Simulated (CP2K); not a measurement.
# CH5GaOS (SMILES [CH3][Ga]([OH])[SH]) at PM6

Aim: the vertical electron affinity of CH5GaOS at PM6, from 2 runs. 

The calculation is run with CP2K 2026.2.

1 further run of the same task is left out (set aside as unsound or not needed).

### Step 1. The molecule

CH5GaOS: 9 atoms, total charge 0, spin state singlet. SMILES: `[CH3][Ga]([OH])[SH]`. Geometry: a GFN2-xTB relaxation, a rough one for these elements and not checked as a minimum. This is one conformer, not always the lowest.

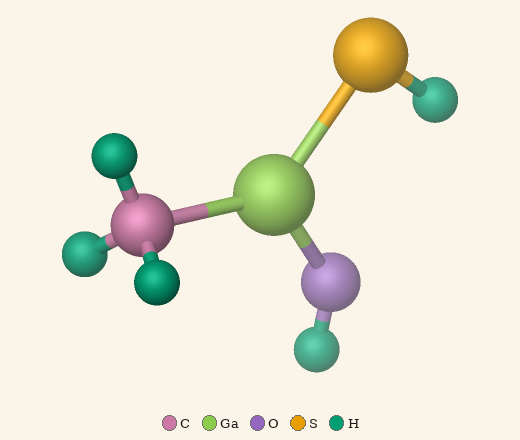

The structure, seen from a chosen angle (carbon pink, gallium green, oxygen purple, sulfur amber, hydrogen teal).

### Step 2. A single-point energy at PM6

The input, mol.inp:

```
&force_eval
    method QUICKSTEP
    &dft
        &qs
            method PM6
            eps_default 1.0E-10
            &se
                &coulomb
                    cutoff [angstrom] 50
                    rc_range [angstrom] 0
                &end coulomb
                &exchange
                    cutoff [angstrom] 50
                    rc_range [angstrom] 0
                &end exchange
            &end se
        &end qs
        &poisson
            periodic NONE
            poisson_solver ANALYTIC
        &end poisson
        &scf
            scf_guess ATOMIC
            eps_scf 1.0E-06
            max_scf 80
            &diagonalization
                algorithm STANDARD
            &end diagonalization
            &mixing
                method DIRECT_P_MIXING
                alpha 0.4
            &end mixing
        &end scf
        &print
            &moments
                periodic F
                reference COM
                max_moment 1
            &end moments
            &mo ON
                energies T
                occupation_numbers T
                ndigits 6
                &each
                    qs_scf 0
                &end each
                add_last NUMERIC
            &end mo
            &hirshfeld OFF
            &end hirshfeld
        &end print
    &end dft
    &subsys
        &cell
            abc 20 20.4 19.1
            periodic NONE
        &end cell
        &coord
            UNIT bohr
            C     -1.2267157     2.5164916     1.3183863
            Ga     0.5803538    -0.4384732    -0.3873750
            O     -0.8345409    -3.3831200    -0.8445375
            S      4.4844713    -0.6489131    -1.9557154
            H     -1.4719266     2.1144335     3.3254267
            H     -3.0842409     2.7890090     0.4671403
            H     -0.1170496     4.2357644     1.1083244
            H     -2.4304524    -4.1314515    -0.4806140
            H      4.1001199    -3.0537407    -2.5510547
        &end coord
        &topology
            &center_coordinates
            &end center_coordinates
        &end topology
    &end subsys
&end force_eval

&global
    project_name mol
    run_type ENERGY
    print_level MEDIUM
&end global
```

On the command line:

```sh
$ OMP_NUM_THREADS=1 cp2k.psmp -i mol.inp -o mol.out
```

Standard output:

```text
CP2K| version string:                                       CP2K version 2026.2
[...]
 GLOBAL| Method name                                                        CP2K
[...]
 GLOBAL| Run type                                                         ENERGY
[...]
                             - Atoms:                                          9
[...]
                             - Spherical basis functions:                     26
[...]
 Number of electrons:                                                         24
[...]
     1 P_Mix/Diag. 0.40E+00    0.0     0.88529897       -20.9520842310 -2.10E+01
[...]
    23 DIIS/Diag.  0.34E-06    0.0     0.00000084       -26.3509101299  9.41E-13
  *** SCF run converged in    23 steps ***
  Core-core repulsion energy [eV]:                           1194.80243713806499
  Core Hamiltonian energy [eV]:                             -1160.45941476042185
  Two-electron integral energy [eV]:                        -1502.77550578456840
  Electronic energy [eV]:                                   -1911.84716765270605
  Total energy [eV]:                                         -717.04473051464095
  Atomic reference energy [eV]:                               714.49860955238921
  Heat of formation [kcal/mol]:                               -58.71494888778197
[...]
 SE_DIPOLE| Moment [Debye]          1.77491582      -0.73823900      -0.97924226
 SE_DIPOLE| Derivative [a.u.]       0.00000000       0.00000000       0.00000000
 ENERGY| Total FORCE_EVAL ( QS ) energy [hartree]            -26.350910129911551
[...]
```

Run time: 0.26 s. Hardware: 1 thread of Arm Neoverse V1, shared host.

### Step 3. The doublet anion

The input, qs.inp:

```
&FORCE_EVAL
   METHOD QS
   &DFT
      CHARGE -1
      MULTIPLICITY 2
      SPIN_POLARIZED T
      # Quickstep
      &QS
         METHOD PM6
         EPS_DEFAULT 1.0E-10
         &SE
            &COULOMB
               CUTOFF [angstrom] 50
               RC_RANGE [angstrom] 0
            &END
            &EXCHANGE
               CUTOFF [angstrom] 50
               RC_RANGE [angstrom] 0
            &END
         &END
      &END
      &POISSON
         PERIODIC NONE
         POISSON_SOLVER ANALYTIC
      &END
      # self-consistent field
      &SCF
         SCF_GUESS ATOMIC
         EPS_SCF 1.0E-06
         MAX_SCF 30
         &OT ON
            MINIMIZER DIIS
            PRECONDITIONER FULL_SINGLE_INVERSE
         &END
         &OUTER_SCF
            EPS_SCF 1.0E-06
            MAX_SCF 10
         &END
      &END
      # extra output
      &PRINT
         &MOMENTS
            PERIODIC F
            REFERENCE COM
            MAX_MOMENT 1
         &END
         &MO_CUBES
            NLUMO 3
            NHOMO -1
            WRITE_CUBE F
         &END
         &HIRSHFELD OFF
         &END
      &END
   &END
   &SUBSYS
      &CELL
         ABC [angstrom] 20 20.4 19.1
         PERIODIC NONE
      &END
      &COORD
         UNIT bohr
         C     -1.2267157     2.5164916     1.3183863
         Ga     0.5803538    -0.4384732    -0.3873750
         O     -0.8345409    -3.3831200    -0.8445375
         S      4.4844713    -0.6489131    -1.9557154
         H     -1.4719266     2.1144335     3.3254267
         H     -3.0842409     2.7890090     0.4671403
         H     -0.1170496     4.2357644     1.1083244
         H     -2.4304524    -4.1314515    -0.4806140
         H      4.1001199    -3.0537407    -2.5510547
      &END
      &TOPOLOGY
         &CENTER_COORDINATES
         &END
      &END
   &END
&END

&GLOBAL
   PROJECT qs
   RUN_TYPE ENERGY
   PRINT_LEVEL MEDIUM
&END
```

On the command line:

```sh
$ OMP_NUM_THREADS=1 cp2k.psmp qs.inp > qs.out
```

Standard output:

```text
CP2K| version string:                                       CP2K version 2026.2
[...]
 GLOBAL| Method name                                                        CP2K
[...]
 GLOBAL| Run type                                                         ENERGY
[...]
                             - Atoms:                                          9
[...]
                             - Spherical basis functions:                     26
[...]
 Number of electrons:                                                         13
[...]
     1 OT DIIS     0.80E-01    0.0     0.13722660       -22.2838167789 -2.23E+01
[...]
    10 OT DIIS     0.80E-01    0.0     0.00000090       -26.3996856644 -1.69E-09
  *** SCF run converged in    10 steps ***
  Core-core repulsion energy [eV]:                           1194.80243713806499
  Core Hamiltonian energy [eV]:                             -1199.51759142453352
  Two-electron integral energy [eV]:                        -1427.31365203742985
  Electronic energy [eV]:                                   -1913.17441744324856
  Total energy [eV]:                                         -718.37198030518346
  Atomic reference energy [eV]:                               714.49860955238921
  Heat of formation [kcal/mol]:                               -89.32205859246193
[...]
 SE_DIPOLE| Moment [Debye]          6.27533058       0.30673067      -2.37578611
 SE_DIPOLE| Derivative [a.u.]       0.00000000       0.00000000       0.00000000
 *** WARNING in qs_scf_post_se.F:140 :: Printing of MO cube files not ***
 *** implemented for Semi-Empirical method.                           ***
 ENERGY| Total FORCE_EVAL ( QS ) energy [hartree]            -26.399685664354749
[...]
```

Run time: 2.5 s. Hardware: 1 thread of Arm Neoverse V1, shared host.

### Step 4. What came out

At PM6:

| quantity | value |
| --- | --- |
| singlet CH5GaOS: total energy | -26.35091 Eh |
| singlet CH5GaOS: dipole moment | 2.16 D |
| singlet CH5GaOS: HOMO energy | -9.55 eV |
| singlet CH5GaOS: heat of formation | -58.7 kcal/mol |
| doublet anion: total energy | -26.39969 Eh |
| doublet anion: heat of formation | -89.3 kcal/mol |
| vertical electron affinity (to the doublet anion) | 1.327 eV |

**Reading.** At fixed nuclei the extra electron is bound by 1.33 eV (128 kJ/mol). A minimal valence basis can't be trusted even for the sign of an electron affinity.
